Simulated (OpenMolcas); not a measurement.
# AlSi2H5O (SMILES [SiH3][Al]1[O][SiH2]1), step by step, part 2 of 3

OpenMolcas 26.06. The steps go on from the part before.

## Step 5: The energy along one coordinate at SC-NEVPT2(2,2)/ANO-RCC-VDZP (DKH2, RICD fitting, pt2 variant SC-NEVPT2) (run 4)

Contents of step4.input:

```
>>> COPY $CurrDir/step2.RasOrb $Project.RasOrb
>>> ForEach K in (1, 2, 3, 4, 5, 6, 7, 8, 9)

&gateway
 coord=$CurrDir/point$K.xyz
 basis=ANO-RCC-VDZP
 group=NoSym
 ricd

&seward

&rasscf
 fileorb=$Project.RasOrb
 spin=1
 nactel=2 0 0
 inactive=26
 ras2=2
 orblisting=Nothing
 orbappear=Compact

&caspt2
 sc-nevpt2
 frozen=16
>>> EndDo
```

Launch:

```sh
$ export MOLCAS_MEM=1860
$ pymolcas step4.input > step4.log
```

What it wrote:

```text
--- Start Module: gateway ---

                                              &GATEWAY

                       available to each process: 1.9 GB of memory, 1 thread

++    Symmetry information:
      ---------------------

                    Character Table for C1

                             E
                    a        1  x, y, xy, Rz, z, xz, Ry, yz, Rx, I
--

++    Basis set information:
      ----------------------

      Basis set label: SI.ANO-RCC...4S3P1D.

      Electronic valence basis set:
      ------------------
      Associated Effective Charge  14.000000 au
      Associated Actual Charge     14.000000 au
      Nuclear Model: Point charge

      Shell  nPrim  nBasis  Cartesian Spherical Contaminant
         s      17       4        X
         p      12       3        X
         d       5       1                 X

      Basis set label: AL.ANO-RCC...4S3P1D.

      Electronic valence basis set:
      ------------------
      Associated Effective Charge  13.000000 au
      Associated Actual Charge     13.000000 au
      Nuclear Model: Point charge

      Shell  nPrim  nBasis  Cartesian Spherical Contaminant
         s      17       4        X
         p      12       3        X
         d       5       1                 X

      Basis set label: O.ANO-RCC...3S2P1D.

      Electronic valence basis set:
      ------------------
      Associated Effective Charge   8.000000 au
      Associated Actual Charge      8.000000 au
      Nuclear Model: Point charge

      Shell  nPrim  nBasis  Cartesian Spherical Contaminant
         s      14       3        X
         p       9       2        X
         d       4       1                 X

      Basis set label: SI.ANO-RCC...4S3P1D.

      Electronic valence basis set:
      ------------------
      Associated Effective Charge  14.000000 au
      Associated Actual Charge     14.000000 au
      Nuclear Model: Point charge

      Shell  nPrim  nBasis  Cartesian Spherical Contaminant
         s      17       4        X
         p      12       3        X
         d       5       1                 X

      Basis set label: H.ANO-RCC...2S1P.

      Electronic valence basis set:
      ------------------
      Associated Effective Charge   1.000000 au
      Associated Actual Charge      1.000000 au
      Nuclear Model: Point charge

      Shell  nPrim  nBasis  Cartesian Spherical Contaminant
         s       8       2        X
         p       4       1        X
--

++    Molecular structure info:
      -------------------------

                    ************************************************
                    **** Cartesian Coordinates / bohr, angstrom ****
                    ************************************************

     Center  Label                x              y              z                     x              y              z
        1      SI1             -1.444369       3.170851      -2.694742             -0.764327       1.677942      -1.425996
        2      AL2             -0.446593      -0.355378       0.135123             -0.236327      -0.188058       0.071504
        3      O3               2.421255      -1.898151       0.648184              1.281273      -1.004458       0.343004
[... 5 lines of this table left out ...]
        9      H9               1.544989      -3.418813       5.377412              0.817573      -1.809158       2.845604

                    ***************************************
                    *    InterNuclear Distances / bohr    *
                    ***************************************

               1 SI1           2 AL2           3 O3            4 SI4           5 H5            6 H6
    1 SI1      0.000000
    2 AL2      4.630117        0.000000
    3 O3       7.198123        3.296655        0.000000
    4 SI4      8.935294        4.308160        3.189526        0.000000
[... 4 lines of this table left out ...]
    9 H9      10.840646        6.390042        5.044389        2.815321       12.306503       11.620487

               7 H7            8 H8            9 H9
    7 H7       0.000000
    8 H8      12.063209        0.000000
    9 H9      12.117364        4.537164        0.000000

                    *******************************************
                    *    InterNuclear Distances / angstrom    *
                    *******************************************

               1 SI1           2 AL2           3 O3            4 SI4           5 H5            6 H6
    1 SI1      0.000000
    2 AL2      2.450152        0.000000
    3 O3       3.809083        1.744515        0.000000
    4 SI4      4.728354        2.279780        1.687825        0.000000
[... 4 lines of this table left out ...]
    9 H9       5.736623        3.381464        2.669376        1.489804        6.512321        6.149297

               7 H7            8 H8            9 H9
    7 H7       0.000000
    8 H8       6.383575        0.000000
    9 H9       6.412233        2.400964        0.000000

                    **************************************
                    *    Valence Bond Angles / degree    *
                    **************************************
                          Atom centers                 Phi
                      5 H5       1 SI1      6 H6       108.22
                      5 H5       1 SI1      7 H7       109.05
                      6 H6       1 SI1      7 H7       109.02
                      8 H8       4 SI4      9 H9       107.38
--

            Nuclear Potential Energy            235.70452570 au

--- Stop Module: gateway /rc=_RC_ALL_IS_WELL_ ---
--- Module gateway spent 2 seconds ---

--- Start Module: seward ---

[... 126 lines left out ...]
                                         RASSCF iterations: Energy and convergence statistics
[... 22 lines left out ...]
      conf/sym  11     Coeff  Weight
[... 24 lines left out ...]
      Final state energy(ies):
[... 95 lines left out ...]
      Spin density orbitals for root   1 are written to the SPDORB.1 file
[... 93 lines left out ...]
      Reference energy:        -899.3233305601
[... 16 lines left out ...]
      Total energy:            -899.7565723701
[... 310 lines left out ...]
      Convergence after 11 iterations
[... 16 lines left out ...]
      Natural orbitals and occupation numbers for root  1
[... 23 lines left out ...]
::    RASSCF root number  1 Total energy:   -899.33458277
[... 104 lines left out ...]
 ###    WARNING: User changed nr of frozen orbitals.                         ###
[... 84 lines left out ...]
      Total energy:            -899.7673480535
[... 15 lines left out ...]
      Reference weight:           0.84733
[... 314 lines left out ...]
      Note: transformation to natural orbitals
[... 12 lines left out ...]
      *                                                    Final results                                                     *
[... 20 lines left out ...]
      Von Neumann Entropy (Root   1) =  0.10680
[... 149 lines left out ...]
      Imaginary shift                            0.00
[... 40 lines left out ...]
      Reference weight:           0.84686
[... 27 lines left out ...]
::    SC-NEVPT2 Root  1     Total energy:   -899.76264618
[... 303 lines left out ...]
      printout of CI-coefficients larger than  0.05 for root  1
[... 12 lines left out ...]
++    Final optimization conditions:
[... 46 lines left out ...]
      Dipole Moment (debye):
[... 138 lines left out ...]
 Compute H0 matrices for state    1
[... 29 lines left out ...]
  FINAL SC-NEVPT2 RESULT:
[... 234 lines left out ...]
      Nuclear repulsion energy =  232.91243746
[... 90 lines left out ...]
      energy=    -899.279608
[... 15 lines left out ...]
      RASSCF energy for state  1                   -899.27960794
[... 104 lines left out ...]
      Natural orbitals for root   1 are written to the RASORB.1 file
[... 92 lines left out ...]
  FINAL PC-NEVPT2 RESULT:
[... 15 lines left out ...]
      Reference energy:        -899.2796079409
[... 301 lines left out ...]
                                         RASSCF iterations: Energy and convergence statistics
[... 22 lines left out ...]
      conf/sym  11     Coeff  Weight
[... 24 lines left out ...]
      Final state energy(ies):
[... 95 lines left out ...]
      Spin density orbitals for root   1 are written to the SPDORB.1 file
[... 93 lines left out ...]
      Reference energy:        -899.2460284051
[... 16 lines left out ...]
      Total energy:            -899.6756778640
[... 308 lines left out ...]
      Convergence after 14 iterations
[... 16 lines left out ...]
      Natural orbitals and occupation numbers for root  1
[... 23 lines left out ...]
::    RASSCF root number  1 Total energy:   -899.22100306
[... 104 lines left out ...]
 ###    WARNING: User changed nr of frozen orbitals.                         ###
[... 84 lines left out ...]
      Total energy:            -899.6502282575
[... 15 lines left out ...]
      Reference weight:           0.84440
[... 314 lines left out ...]
      Note: transformation to natural orbitals
[... 12 lines left out ...]
      *                                                    Final results                                                     *
[... 20 lines left out ...]
      Von Neumann Entropy (Root   1) =  0.92075
[... 149 lines left out ...]
      Imaginary shift                            0.00
[... 40 lines left out ...]
      Reference weight:           0.84387
[... 27 lines left out ...]
::    SC-NEVPT2 Root  1     Total energy:   -899.63674532
[... 303 lines left out ...]
      printout of CI-coefficients larger than  0.05 for root  1
[... 12 lines left out ...]
++    Final optimization conditions:
[... 46 lines left out ...]
      Dipole Moment (debye):
[... 17 lines left out ...]
++    Static properties:
      ------------------

      LoProp Charges per center

                   SI1      AL2      O3       SI4      H5       H6       H7       H8       H9
      Nuclear     14.0000  13.0000   8.0000  14.0000   1.0000   1.0000   1.0000   1.0000   1.0000
      Electronic -13.8431 -12.4445  -8.9345 -13.3334  -1.0013  -1.0925  -1.0878  -1.1316  -1.1313

      Total        0.1569   0.5555  -0.9345   0.6666  -0.0013  -0.0925  -0.0878  -0.1316  -0.1313
--

      Natural Bond Order analysis for root number:  1

++    Natural Bond Order analysis
      ---------------------------
      Based on LoProp computed density
      -------------------------------------------------------------------------------------
      Atom A       Atom B       Bond Order
        AL2          SI4            0.831
      -------------------------------------------------------------------------------------
      NBO located      1.662 electrons involved in    1 bonds.
      NBO located      1.003 non-bonded electrons on atom SI1
      NBO located      1.000 non-bonded electrons on atom SI1
      NBO located      1.000 non-bonded electrons on atom SI1
      NBO located      0.999 non-bonded electrons on atom SI1
      NBO located      0.999 non-bonded electrons on atom SI1
      NBO located      0.991 non-bonded electrons on atom AL2
      NBO located      1.002 non-bonded electrons on atom AL2
      NBO located      1.000 non-bonded electrons on atom AL2
      NBO located      0.998 non-bonded electrons on atom AL2
      NBO located      0.999 non-bonded electrons on atom AL2
      NBO located      0.999 non-bonded electrons on atom O3
      NBO located      0.982 non-bonded electrons on atom SI4
      NBO located      1.000 non-bonded electrons on atom SI4
      NBO located      0.999 non-bonded electrons on atom SI4
      NBO located      0.999 non-bonded electrons on atom SI4
      NBO located      0.999 non-bonded electrons on atom SI4
      The remaining   12.028 electrons are to be considered as diffuse
--

--

      Average orbitals are written to the RASORB file
      Natural orbitals for root   1 are written to the RASORB.1 file
      Spin density orbitals for root   1 are written to the SPDORB.1 file

--- Stop Module: rasscf /rc=_RC_ALL_IS_WELL_ ---
--- Module rasscf spent 5 seconds ---

--- Start Module: caspt2 ---

                                              &CASPT2

                       available to each process: 1.9 GB of memory, 1 thread

 ###############################################################################
 ###    WARNING: User changed nr of frozen orbitals.                         ###
 ###############################################################################

++    Wave function specifications:
      -----------------------------

      Number of closed shell electrons          20
      Number of electrons in active shells       2
      Max number of holes in RAS1 space          0
      Max number of electrons in RAS3 space      0
      Number of inactive orbitals               10
      Number of active orbitals                  2
      Number of secondary orbitals              65
      Spin quantum number                      0.0
      State symmetry                             1
      Number of CSFs                             3
      Number of CASSCF root(s) available         1
      NEVPT2 state passed to geometry opt.       1
      A file JOBMIX will be created
      This is a CASSCF or RASSCF reference function
--

++    Orbital specifications:
      -----------------------

      Symmetry species                           1
                                                 a
      Frozen orbitals                           16
      Inactive orbitals                         10
      Active orbitals                            2
      Secondary orbitals                        65
      Deleted orbitals                           0
      Number of basis functions                 93
--

++    NEVPT2 specifications:
      ----------------------

      Type of calculation                        SS-NEVPT2
      Internal contraction for energies          partially and strongly contracted
                                                 (PC-NEVPT2 and SC-NEVPT2)
      Denominator threshold for SC-NEVPT2        1.00E-09
      Fock operator                              state-specific
      0th-order Hamiltonian                      DYALL
      IPEA shift                                 0.00
      Real shift                                 0.00
      Imaginary shift                            0.00
      The input orbitals will be transformed to quasi-canonical
--

--------------------------------------------------------------------------------
 Estimated memory requirements:
  POLY3 :                   250070
  RHS:                      509666
  SIGMA :                   485950
  PRPCTL:                        0
 Available workspace:    232485612

++ NEVPT2 computation for group   1

********************************************************************************
 Multi-State initialization phase begins for group   1
--------------------------------------------------------------------------------
********************************************************************************
 Compute H0 matrices for state    1
--------------------------------------------------------------------------------
--------------------------------------------------------------------------------
 H0 matrices have been computed.

********************************************************************************
  NEVPT2 EQUATION SOLUTION
--------------------------------------------------------------------------------

  Total nr of NEVPT2 parameters:
   Before reduction:      323600
   After  reduction:      314025

 Variance of |WF0>:       1.2953784688
-----------------------------------------------------------------------------------------------------------------------------

  FINAL PC-NEVPT2 RESULT:

      Reference energy:        -899.2039543501
      E2 (Non-variational):      -0.4288234857
      E2 (Variational):          -0.4288234857
      Total energy:            -899.6327778358
      Residual norm:              0.0000000000
      Reference weight:           0.84377

      Contributions to the PC-NEVPT2 correlation energy
      Active & Virtual Only:         -0.0000517914
      One Inactive Excited:          -0.0234214793
      Two Inactive Excited:          -0.4053502150

  FINAL SC-NEVPT2 RESULT:

      Reference energy:        -899.2039543501
      E2 (Non-variational):      -0.4288133381
      E2 (Variational):          -0.4288133381
      Total energy:            -899.6327676882
      Residual norm:              0.0000000000
      Reference weight:           0.84380

      Contributions to the SC-NEVPT2 correlation energy
      Active & Virtual only:         -0.0000518567
      One Inactive Excited:          -0.0234113301
      Two Inactive Excited:          -0.4053501512

   (Skip denominator check etc. with SC-NEVPT2 wavefunction)

   (Skipping property calculation,
    use PROP keyword to activate)
--

  Total SC-NEVPT2 energies:
::    SC-NEVPT2 Root  1     Total energy:   -899.63276769

  A NEW JOBIPH FILE NAMED 'JOBMIX' IS PREPARED.
********************************************************************************
--- Stop Module: caspt2 /rc=_RC_ALL_IS_WELL_ ---
--- Module caspt2 spent 1 second ---

>>> END FOREACH

.##################.
.# Happy landing! #.
.##################.

    Timing: Wall=107.41 User=100.48 System=6.31
```

It took 1.8 min on 1 thread of Intel Xeon Platinum 8259CL at 2.50GHz (Skylake/Cascade Lake), shared host; peak memory 0.086 GiB.

The scan, from its lowest point:

| H5–Si1 (Å) | energy (kJ/mol) |
| --- | --- |
| 1.339 | 28.2 |
| 1.488 | 0.0 |
| 1.637 | 12.3 |
| 1.860 | 64.7 |
| 2.158 | 150.2 |
| 2.530 | 240.6 |
| 2.977 | 307.5 |
| 3.572 | 342.8 |
| 4.465 | 353.3 |

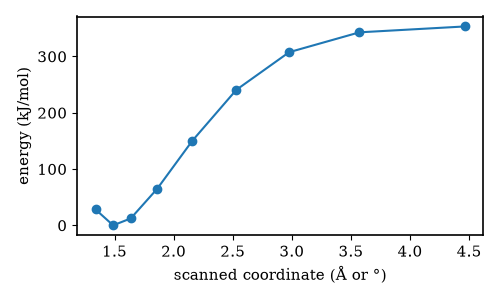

Energy along the scan.

(Continued in part 3 of 3.)
